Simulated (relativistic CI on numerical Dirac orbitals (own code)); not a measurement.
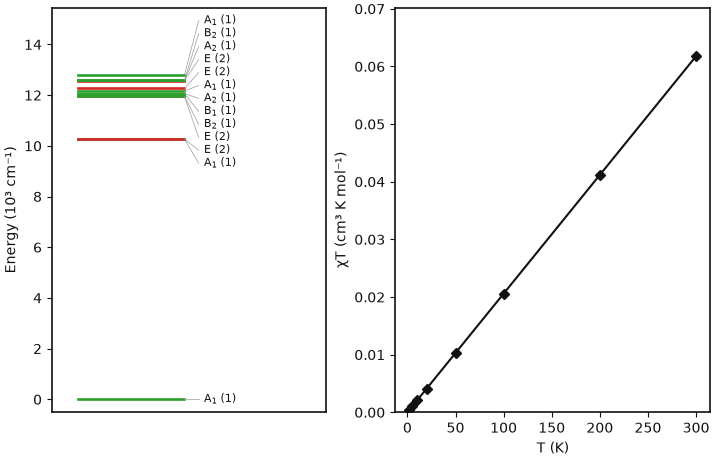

Ni⁴⁺ (3d⁶) in a field of D4h symmetry with 10Dq = 22,350, Ds = −590, Dt = −410 cm⁻¹. Labels give the double-group representation and, in brackets, the degeneracy; the lowest 13 of 160 levels are drawn. Level of the calculation: relativistic CI on Dirac orbitals, KLI exchange-only orbitals, Breit term, model QED, valence Slater integrals scaled by 0.75 (radial Dirac CI code). One open-shell configuration in a parametric field without covalency; powder susceptibility by Van Vleck's formula.

Describe the ground state and the magnetism.

The free ion's lowest level is ⁵D₄. The ground level is A₁, a singlet, with total spin S = 0.04 (from expectation values). The next level lies at 10,300 cm⁻¹ (A₁). The field lowers the ground state by 21,700 cm⁻¹ against the free ion. χT is close to 0 cm³ K mol⁻¹ at 2 K, 0.0103 at 50 K and 0.0618 at 300 K, an effective moment of 0.70 μB at room temperature.
